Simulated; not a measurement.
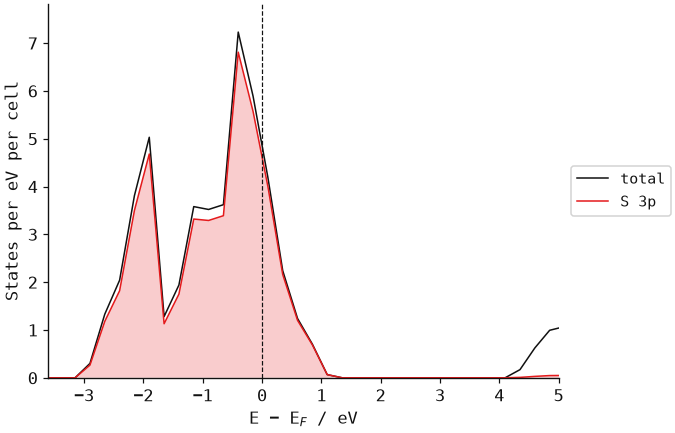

Density of states. Energies are counted from the Fermi level. The partial curves are projected on Löwdin-orthogonalised atomic shells; they sum to less than the total at higher energies, where shells without a projector contribute.

System: CaS₂, space group R-3m, 3 atoms in the cell.

Space group R-3m:H (No. 166). a = 3.542 Å, b = 3.542 Å, c = 19.463 Å, α = 90.00°, β = 90.00°, γ = 120.00°
```csv
atom,site,symmetry,x,y,z
S,6c,3m,0.0000,0.0000,0.2500
Ca,3a,-3m,0.0000,0.0000,0.0000
```

Level of theory: DFT with r2SCAN, PAW plane waves, no spin polarisation, 11×11×11 k mesh, 500 eV cutoff.

Q: Metal or insulator, and how many states lie at the Fermi level?

A: It is a metal. The density of states at the Fermi level isn't well fixed here: it changes fast, and within 0.3 eV it runs from 2.6 to 6.7 per eV and cell.

Q: Where is the tallest peak in the window, and which states make it?

A: The tallest peak in the window is at −0.4 eV; by projected weight it is S 3p almost alone.

Q: Which states dominate at the Fermi level?

A: By projected weight, the states within 0.3 eV of the Fermi level are S 3p almost alone.

The structure was built from a prototype or by substitution, so it need not be a known phase. The atoms aren't at rest in this cell (largest force 1.3 eV/Å), so the relaxed material can differ. The cell is at 9 GPa in this functional. The run has no spin polarisation, and a density of states this high at the Fermi level may favour a magnetic state.

Cost: the run behind this (3 atoms in its input) needed 75 s of wall time on one thread (processor not recorded). The program was a development build.
